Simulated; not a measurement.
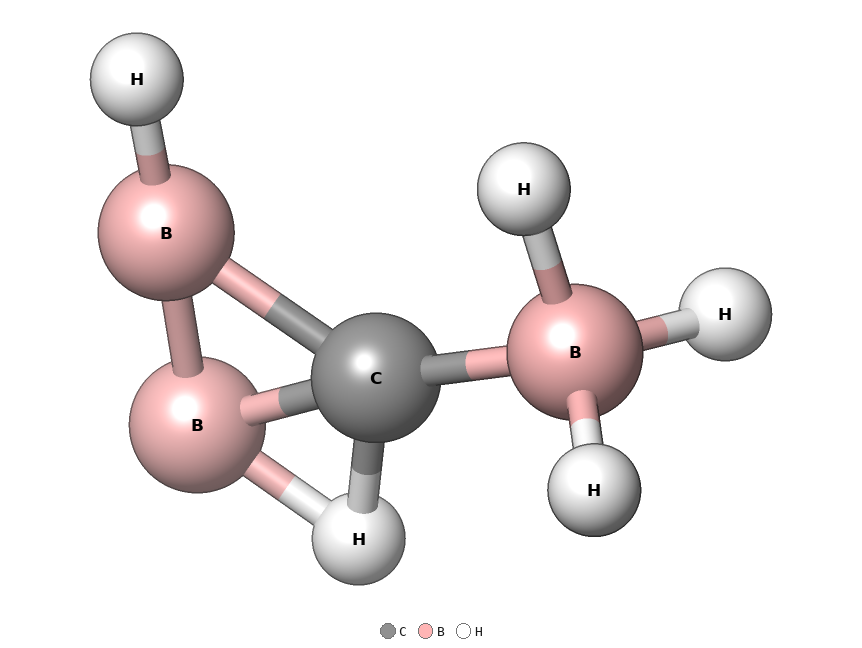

Computed geometry: PBE0-D4/def2-TZVP optimisation. No frequency run is at hand to confirm it as a minimum. Properties computed with RHF-CCSD(T), frozen core/def2-TZVPP.

What does the calculation give?

The species is CH₅B₃.
- T1 diagnostic: 0.021

Cost: the CCSD(T)/def2-TZVPP run behind this (9 atoms in its input) took 47 s (wall time) on 2 threads of Intel Xeon Platinum 8259CL. The host was shared with other jobs. The program was a development build.
